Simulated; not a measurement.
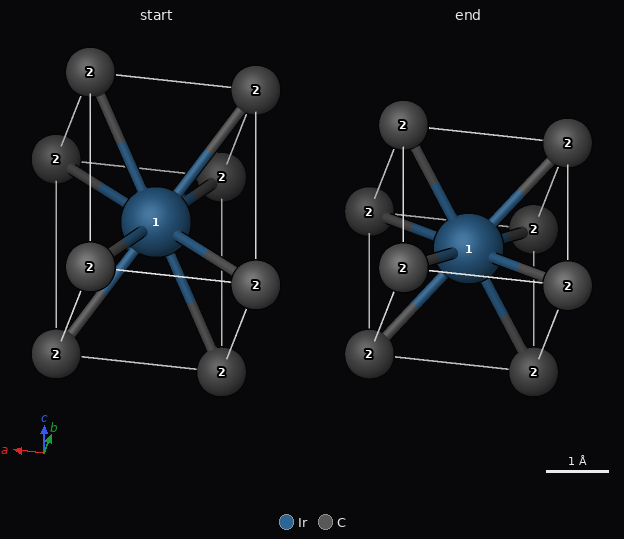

The structure of crystalline IrC (a generated structure, set up in P4/mmm) (coarse preliminary run) before (left) and after (right) a relaxation, at one scale.

The picture is a ball-and-stick view of the cell of the calculation, seen from a free direction.

Theory: DFT PBE, scalar-relativistic, plane waves, PAW. Settings: plane-wave cutoff 420 eV; k-point mesh 6 × 6 × 6; occupations gaussian; smearing width 0.1 eV; no spin polarisation; cell and atoms relaxed; force threshold 0.04 eV/Å; at most 70 steps.

Describe what moved and what it gained.

Answer. The atoms keep their places relative to the cell (all moves are under 0.005 Å). The drawn cell changes as follows: a = b 2.741 → 2.719 Å (−0.8 %), c 3.713 → 2.718 Å (−26.8 %); the volume changes by −28.0 %. Among the contacts that change: Ir1–Ir1 3.713 → 2.718 Å, Ir1–C2 2.684 → 2.354 Å, Ir1–Ir1 (another image) 2.741 → 2.719 Å. The space group (tolerance 0.01 Å) goes from P4/mmm (No. 123) to Pm-3m (No. 221). Over 7 accepted moves (9 points after the start) the energy falls by 2.361 eV per cell of the calculation. All forces vanish by symmetry, so only the cell relaxes. Pressure: −34.26 GPa at the start and −0.14 GPa at the end. The line search rejected the trial step at point 6 of the run, counted from 0. At 1 point the geometry stayed and the basis and grid were re-selected for the new cell (energy shift of 3.4 meV per cell of the calculation at most each time). The run took 15 s on 1 thread of Intel(R) Xeon(R) Platinum 8259CL CPU @ 2.50GHz (Skylake/Cascade Lake), with other jobs on the host, peak memory 0.37 GiB.

Limits of the set-up: the k-point mesh may be coarse for a cell with partly filled bands.
